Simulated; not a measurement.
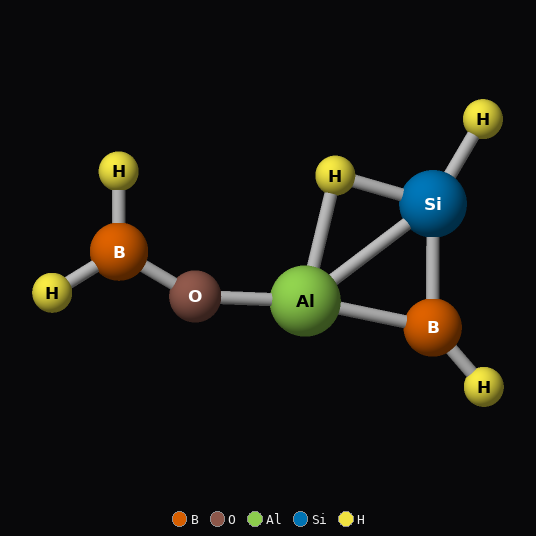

Rendered structure (ball-and-stick style). Every bond is drawn as one stick, whatever its order.

Describe the molecule.

Formula AlB2H5OSi. The point group is Cs. All atoms lie on one plane. Coordination, clear cases only: 1 B trigonal planar; 1 O bent.

The parts below concern this one geometry. Atoms keep their numbers from picture to picture. The computed structure is the end point of a PBE0-D4/def2-TZVP optimisation.

Shape

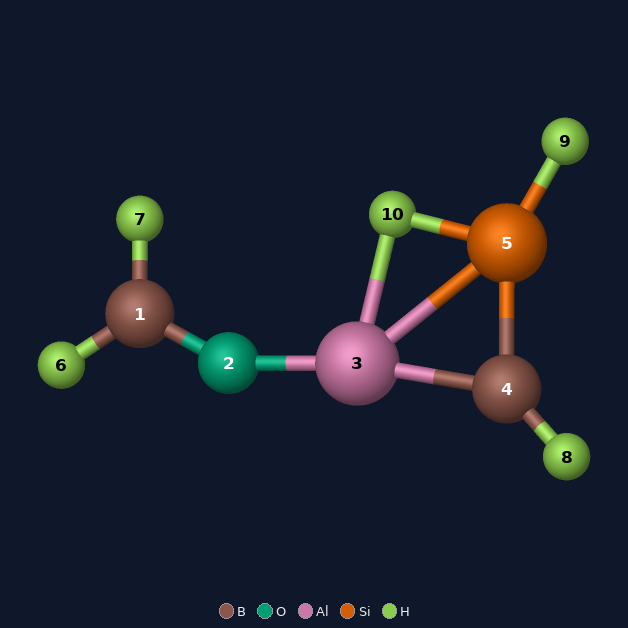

The atoms are numbered.

List the bonds and their lengths.

```csv
bond,length (Å)
B1–O2,1.343
B1–H6,1.201
B1–H7,1.205
O2–Al3,1.686
Al3–B4,1.991
Al3–Si5,2.450
Al3–H10,1.942
B4–Si5,1.856
B4–H8,1.184
Si5–H9,1.489
Si5–H10,1.553
```

Electronic properties

Method: RKS revPBE-D4/def2-TZVPP.

> Give the LUMO energy (Kohn–Sham orbital) at this level.

−2.14 eV.

> Give the dispersion correction at this level.

−53.3 kJ/mol.

> Give the HOMO energy (Kohn–Sham orbital) at this level.

−5.57 eV.

Vibrations

Harmonic vibrations computed with RKS PBE0-D4/def2-TZVP at a stationary point of the same level.

> How many vibrational modes are there, and where do they lie?

24 modes: 33, 54, 104, 175, 202, 244, 298, 368, 504, 628, 695, 748, 795, 863, 1008, 1062, 1169, 1241, 1413, 1904, 2196, 2526, 2613, 2728 cm⁻¹.

Charges

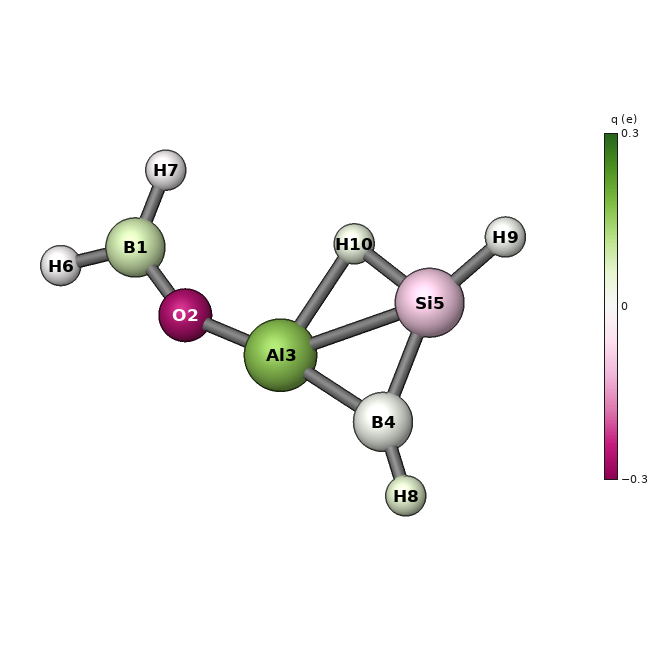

Atoms are coloured by their Mulliken charges. Properties computed with RKS PBE0-D4/def2-TZVP.

List the Mulliken charges.

```json
{"atom": "B1", "value (e)": "0.08"}
{"atom": "O2", "value (e)": "−0.26"}
{"atom": "Al3", "value (e)": "0.16"}
{"atom": "B4", "value (e)": "0.01"}
{"atom": "Si5", "value (e)": "−0.09"}
{"atom": "H6", "value (e)": "0.00"}
{"atom": "H7", "value (e)": "−0.01"}
{"atom": "H8", "value (e)": "0.06"}
{"atom": "H9", "value (e)": "0.01"}
{"atom": "H10", "value (e)": "0.03"}
```

Dipole moment

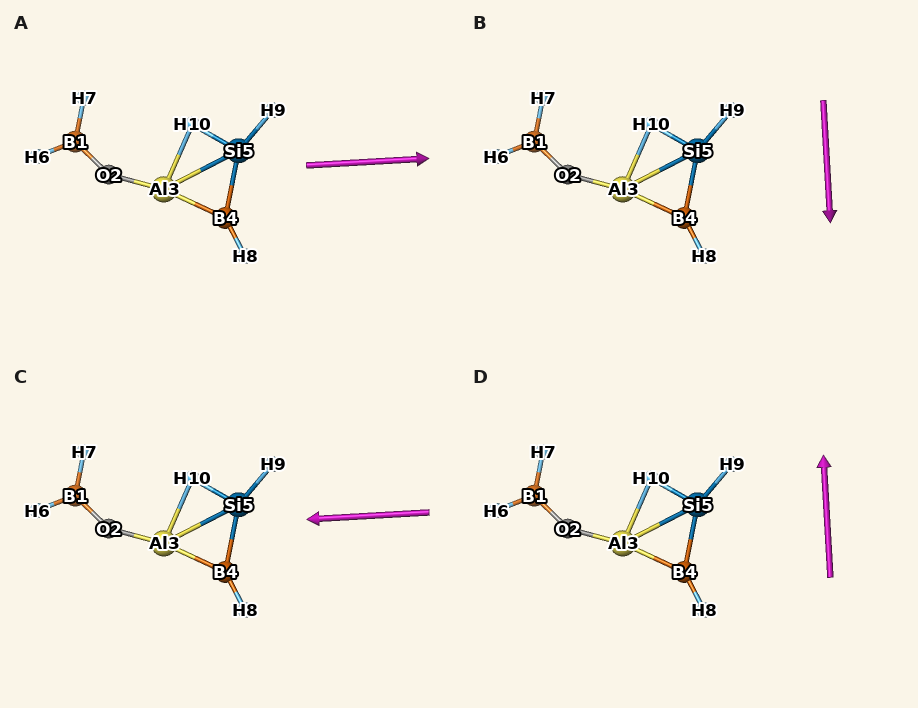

The same molecule four times, each with an arrow. Level of theory: RKS ωB97M-V/def2-TZVPP.

> Which arrow points along the dipole moment, from the negative to the positive end?

D. The dipole moment is 0.99 D; it points from the side of H8 to the side of H7 (the outermost atoms at the two ends).

Mulliken values depend strongly on the basis set and can even reverse the polarity of a bond.

Wall time of the runs with 10 atoms in the input: revPBE-D4/def2-TZVPP single point, 3.8 s; wB97M-V/def2-TZVPP single point, 24 s; PBE0-D4/def2-TZVP relaxation, 3.7 min; PBE0-D4/def2-TZVP vibrational analysis, 4 min. They ran on 2 threads of Arm Neoverse V1. Launch command: `dft run in.yaml --threads 2 --pin off --events-out ev --progress --plain --max-ram 4352MiB`. Each time covers all that its run computed. The hosts were shared with other jobs. The program was a development build.
